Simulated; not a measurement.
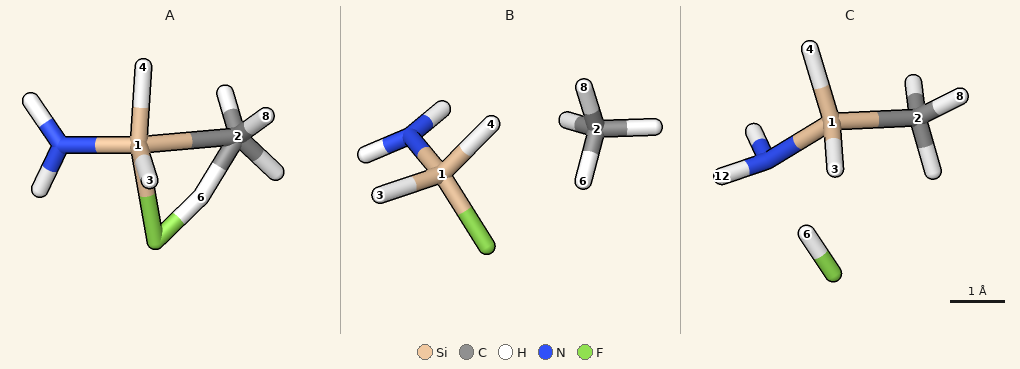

Three geometries of CH8FNSi: a saddle point and the two minima that it joins, in shuffled order. The picture is a stick view, seen at a tilt. Sticks join atoms that are closer than about 1.2 times the sum of their covalent radii (a little more with hydrogen).

Stationary points at PBE0-D4/def2-TZVP, single-point energies with CCSD(T)/CBS (def2-TZVPP where no basis is named). The energies are electronic, without zero-point or thermal terms, and both ends are the minima reached downhill from the saddle, with any fragments still in contact. CCSD(T)/CBS stands for a frozen-core estimate: MP2 correlation extrapolated from def2-TZVPP and def2-QZVPP, CCSD(T) minus MP2 from the smaller set.

**Which frame is the transition state, what reaction does it lead through, and what barrier is to be expected?**

Frame A is the saddle point. Counted by bonded pieces, C holds CH₇NSi + HF and B holds CH₄ + SiH₄NF. From C over the saddle to B, bonds form: F–Si (3.48 → 1.99 → 1.61 Å), C–H (3.10 → 1.33 → 1.09 Å). Bonds break: C–Si (1.86 → 2.10 → 3.89 Å), F–H (0.96 → 1.20 → 2.82 Å). The saddle has one imaginary mode, 954i cm⁻¹. With CCSD(T)/CBS the barrier is 1.80 eV from C and 3.04 eV from B, and B lies 1.24 eV below C.

Time and hardware: 3 of the runs behind this (PBE0-D4/def2-TZVP vibrational analysis; inputs of 12 atoms) took 90 to 96 s of wall time each, on 4 threads (processor not recorded). The program was a development build.
